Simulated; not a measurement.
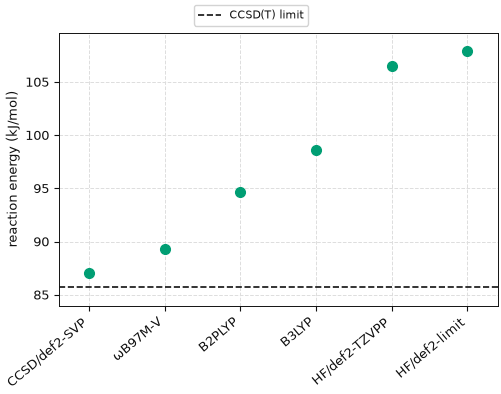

Electronic reaction energy of SiH₃F (F[SiH3]) + CH₄FN (NCF) → CH₆FNSi (FCN[SiH3]) + HF (F) (SMILES in brackets) at several levels (functionals in def2-TZVPP unless a basis is named), isolated molecules at PBE0-D4 triple-zeta geometries, minima by their frequencies, no zero-point or thermal terms. The line is frozen-core CCSD(T) at the basis limit (MP2 extrapolated from triple and quadruple zeta, plus CCSD(T) less MP2 in a smaller set). B2PLYP holds a correlation term that converges slowly with the basis, so part of the distance to the limit is basis error. No dispersion term is added to B2PLYP and B3LYP. The distance of CCSD/def2-SVP to the limit includes basis error.

Question: What range do the values span, the line included?

Answer: From 85.7 kJ/mol (CCSD(T) limit) to 107.9 kJ/mol (HF/def2-limit).

Question: Give the values.

Answer:
```tsv
level	kJ/mol	less CCSD(T) limit
CCSD/def2-SVP	87.1	1.4
ωB97M-V	89.3	3.5
B2PLYP	94.7	8.9
B3LYP	98.6	12.8
HF/def2-TZVPP	106.5	20.8
HF/def2-limit	107.9	22.1
CCSD(T) limit	85.7	0.0
```

Caveats: one conformer of each flexible molecule.
